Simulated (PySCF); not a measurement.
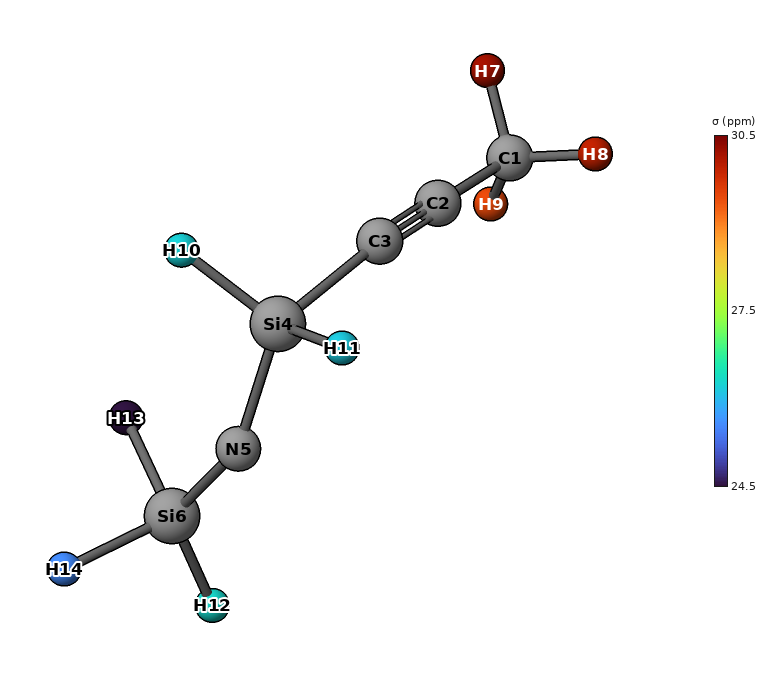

Atoms are coloured by their isotropic NMR shieldings (H only, the others grey). Charge −1, singlet. Geometry: a frame of a GFN2-xTB molecular-dynamics simulation, not a minimum. Level of theory: GIAO PBE0/pcSseg-1 NMR shielding, non-relativistic, gas phase (PySCF 2.14.0).

**Which H atom is the most shielded (lowest chemical shift)?**

H7 (30.19 ppm).

**Which H atom is the least shielded (highest chemical shift)?**

H13 (24.54 ppm).

**How wide is the range of H shifts?**

5.65 ppm.

Give the isotropic NMR shieldings of the H atoms atom by atom.

```csv
atom,σ (ppm)
H7,30.19
H8,29.93
H9,29.45
H10,26.22
H11,26.15
H12,26.31
H13,24.54
H14,25.56
```

Cost: the PBE0/pcSseg-1 NMR shielding run behind this (14 atoms in its input) took 41 s (wall time) on one thread (processor not recorded).
